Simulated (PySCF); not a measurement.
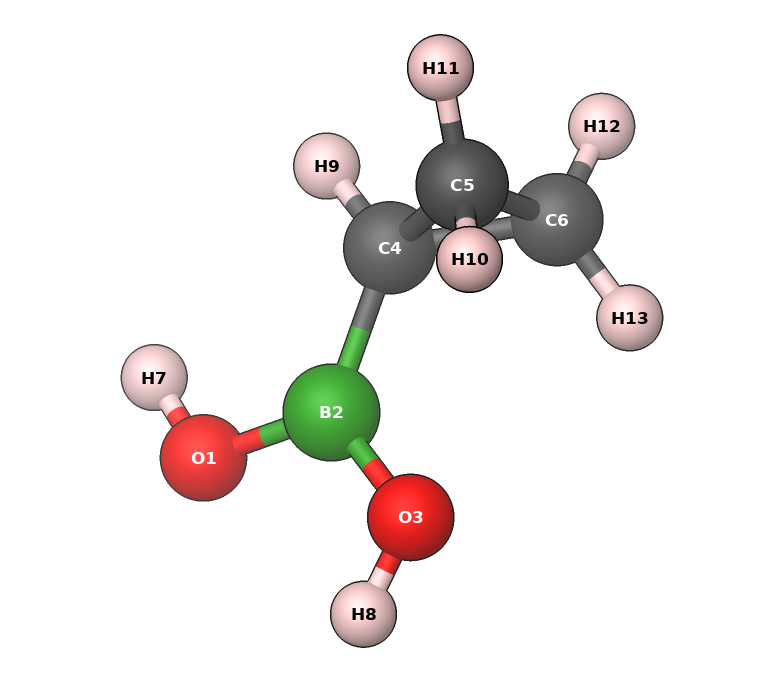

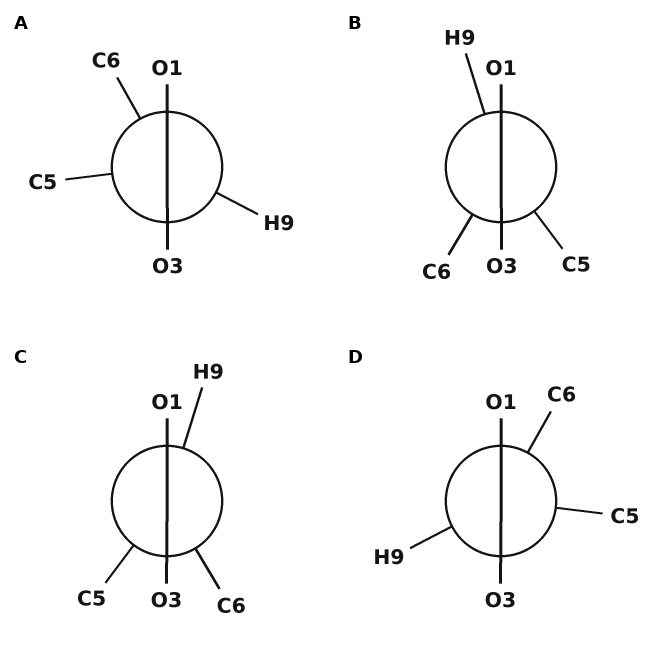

Depth is shown by fading: the farther an atom, the more it takes the colour of the background. Bonds that would overlap in a projection are set slightly apart. The geometry was computed by an optimisation with PBE0-D3(BJ)/def2-SVP. No frequency run is at hand to confirm it as a minimum.

**Which Newman projection shows the view along B2–C4, with B2 in front?**

B. The torsion angle O1–B2–C4–C5 is 143°, anticlinal.

Cost: the PBE0-D3(BJ)/def2-SVP geometry optimisation behind this (13 atoms in its input) took 57 s (wall time) on one thread of Arm Neoverse N1, with a peak memory of 0.5 GiB. The host was shared with other jobs, which can slow a run.
